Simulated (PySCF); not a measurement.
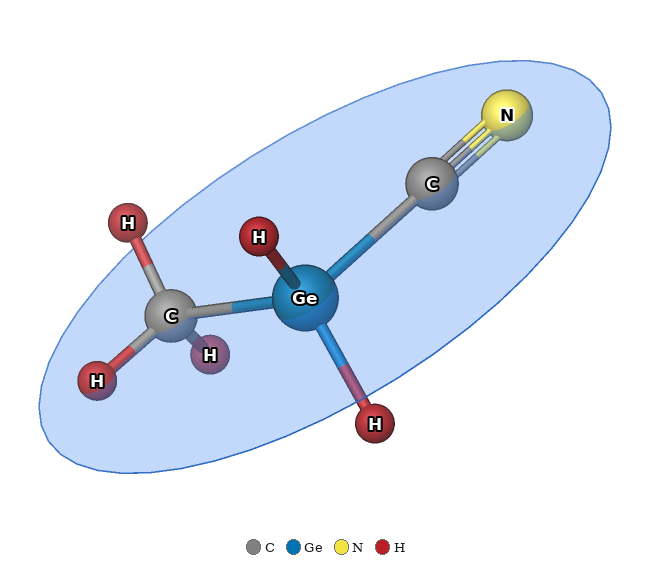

All proper rotation axes (lines) and mirror planes (discs) of the structure are drawn in. Depth is shown by fading: the farther an atom, the more it takes the colour of the background. The geometry was computed by an optimisation with PBE0-D3(BJ)/def2-SVP. No frequency run is at hand to confirm it as a minimum.

> Name the symmetry elements and the point group.

It has 1 mirror plane. Point group Cs. The group has 2 operations. The geometry is achiral, and symmetry allows a dipole moment.

Time and hardware: the PBE0-D3(BJ)/def2-SVP geometry optimisation behind this (9 atoms in its input) needed 26 s of wall time on one thread of Arm Neoverse V1, with a peak memory of 0.41 GiB. The host was shared with other jobs.
